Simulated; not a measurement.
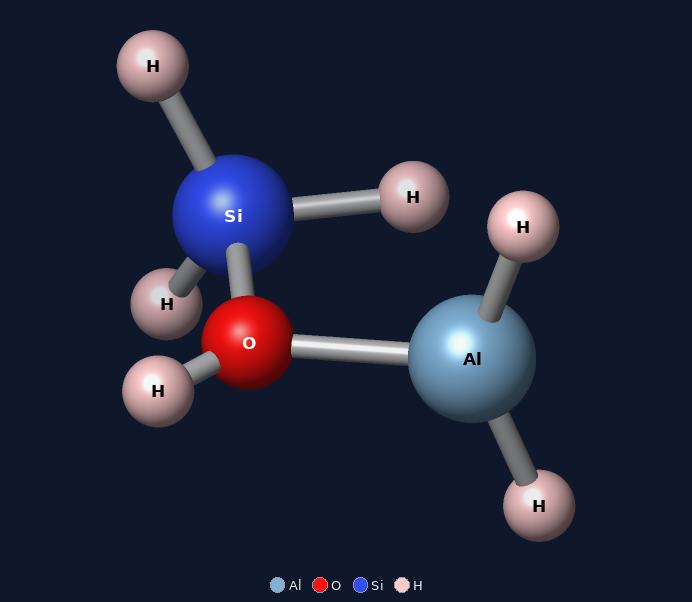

Charge +1, singlet. The geometry was computed by an optimisation with PBE0-D4/def2-TZVP. No frequency run is at hand to confirm it as a minimum. Level of theory: RKS PBE0-D4/def2-TZVPP.

Q: Give the HOMO energy (Kohn–Sham orbital) at this level.

A: −13.65 eV.

Q: Estimate the dispersion correction.

A: −10.7 kJ/mol.

Q: Give the HOMO–LUMO gap at this level.

A: 7.27 eV.

Timing: the PBE0-D4/def2-TZVPP run behind this (9 atoms in its input) took 3.2 s (wall time) on 2 threads of Arm Neoverse V1. The host was shared with other jobs. The program was a development build.
